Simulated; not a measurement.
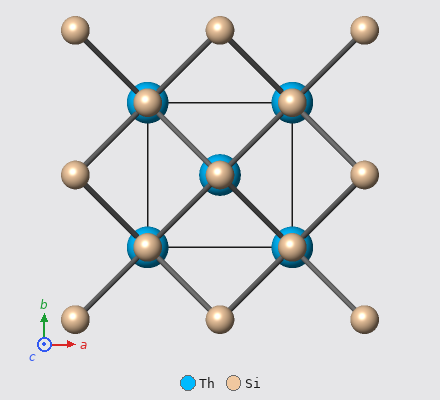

The structure, seen along [001]; the drawing may span several cells.

Given this structure, the geometry relaxed at fixed volume with DFT PBEsol, scalar-relativistic, plane waves, PAW; the starting structure was generated, so it need not be a known form of this composition, written in its standard cell:

```cif
data_structure
_symmetry_space_group_name_H-M 'P 1'
_symmetry_Int_Tables_number 1
_cell_length_a 3.4041
_cell_length_b 3.4041
_cell_length_c 10.2497
_cell_angle_alpha 90.000
_cell_angle_beta 90.000
_cell_angle_gamma 90.000
_cell_volume 118.77
loop_
_atom_site_label
_atom_site_type_symbol
_atom_site_fract_x
_atom_site_fract_y
_atom_site_fract_z
_atom_site_occupancy
Th1 Th 0.00000 0.00000 0.00000 1
Si1 Si 0.00000 0.00000 0.29606 1
Si2 Si 0.50000 0.50000 0.20394 1
Th2 Th 0.50000 0.50000 0.50000 1
Si3 Si 0.50000 0.50000 0.79606 1
Si4 Si 0.00000 0.00000 0.70394 1
```

Predict the [001] zone-axis pattern (100 kV, kinematic, B = 0.5 Å²).

Answer. The spots form a square net with both shortest vectors at d = 2.41 Å, 90.0° apart. They are 1 -1 0 and 1 1 0. The pattern has symmetry 4mm. The lattice centring (I) removes all reflections that break h + k + l = 2n.

Strongest reflections with d > 0.80 Å, one of each family (|F|² from tabulated Gaussian fits of the electron scattering factors, times a small damping for the curvature of the Ewald sphere):

| hkl | d (Å) | I (strongest = 100) |
| --- | --- | --- |
| 1 1 0 | 2.407 | 100 |
| 2 0 0 | 1.702 | 45 |
| 2 2 0 | 1.204 | 18 |
| 3 1 0 | 1.076 | 13 |
| 4 0 0 | 0.851 | 6 |
| 3 3 0 | 0.802 | 5 |

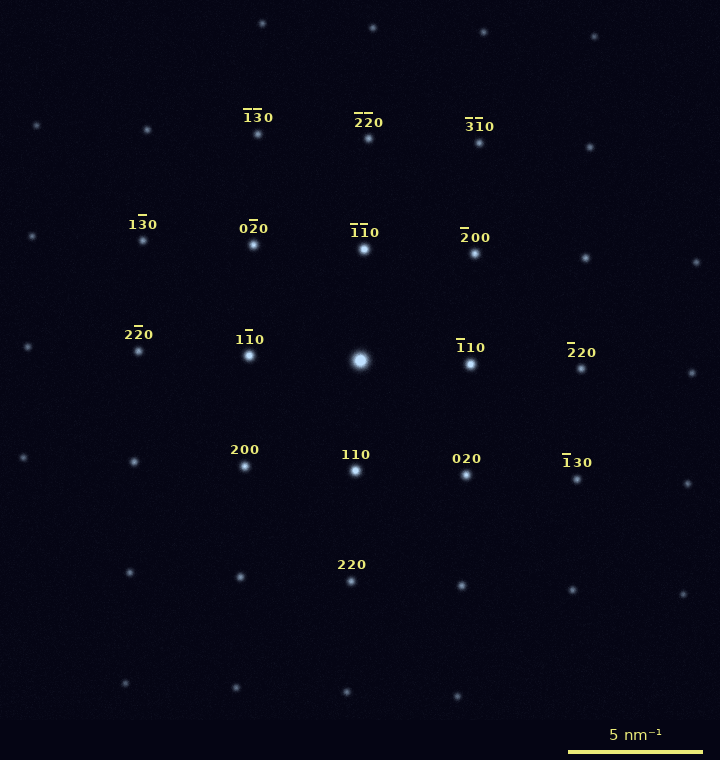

Calculated pattern, seen from the source side with [001] pointing towards the source.

The PBEsol fixed-volume relaxation behind this (3 atoms in its input) took 9.8 s of wall time on 4 threads (processor not recorded). The program was a development build.
